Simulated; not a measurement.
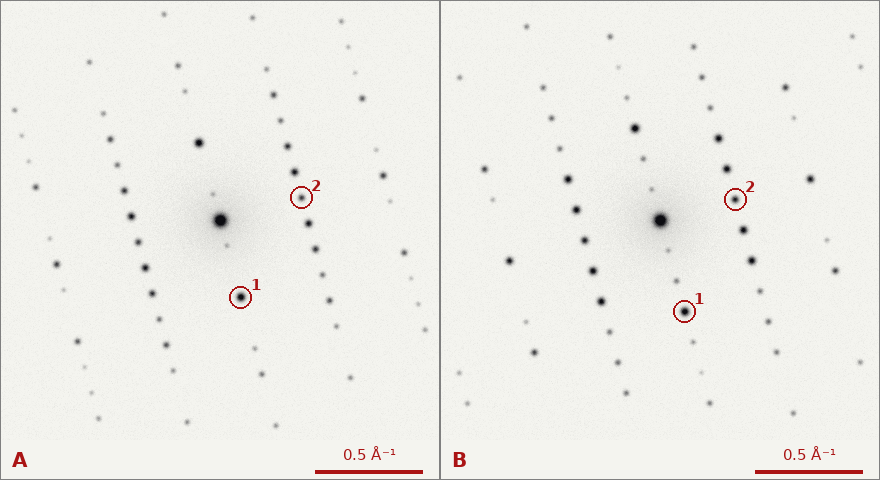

Kinematic electron diffraction patterns (120 kV, B = 0.5 Å², same scale) along [110] of the run's own cell, for the start and the end of one relaxation of GaSiP with the program, DFT PBE, scalar-relativistic, plane waves, PAW. k mesh 10×10×6. The start is a generated model structure, and the relaxation ends in the nearest stationary point of its symmetry, not necessarily the ground state. Spot 1 is 0 0 -3 and spot 2 is -1 1 0 in both.

Start structure:

```yaml
crystal:
  lattice:
    - [3.86079, 0.00000, 0.00000]
    - [0.00000, 3.86079, 0.00000]
    - [0.00000, 0.00000, 6.72474]
  atoms:
    - { symbol: Ga, position: [0.00000, 0.50000, 0.35100] }
    - { symbol: Ga, position: [0.50000, 0.00000, 0.64900] }
    - { symbol: Si, position: [0.00000, 0.00000, 0.00000] }
    - { symbol: Si, position: [0.50000, 0.50000, 0.00000] }
    - { symbol: P, position: [0.00000, 0.50000, 0.72700] }
    - { symbol: P, position: [0.50000, 0.00000, 0.27300] }
```

Q: Which pattern belongs to the start structure, and which to the relaxed one?

A: B is the start: its cell gives d(1) = 2.242 Å, d(2) = 2.730 Å and an angle of 90.0°. A is the relaxed structure, with d(1) = 2.663 Å (+18.8 %), d(2) = 2.516 Å (-7.9 %) and 90.0°.

Q: Name reflections whose intensity changes strongly on relaxation.

A: 0 0 2, 0 0 4 fade out of sight; 1 -1 2 goes from 67 to 27 % of the strongest spot; 2 -2 0 goes from 45 to 21 % of the strongest spot; 1 -1 0 goes from 41 to 22 % of the strongest spot.

Q: Summarise the relaxation behind the change.

A: The volume changed by +0.9 % to 16.85 Å³ an atom; with the mean shift removed, the atoms moved by up to 0.22 Å relative to the cell; the space group stayed P4/nmm (No. 129); the free energy fell by 110 meV an atom. Relaxed cell: a = 3.558 Å, b = 3.558 Å, c = 7.989 Å, α = 90.00°, β = 90.00°, γ = 90.00°.

Cost: the PBE cell relaxation behind this (6 atoms in its input) took 3.2 min (wall time) on one thread of Arm Neoverse V2, with a peak memory of 0.48 GiB. Launch command: `dft run input.yaml --threads 1 --pin off --max-ram 2560MiB --backend cpu --events-out ev --progress --plain --runs-dir out`. The host was shared, and the program was a development build.
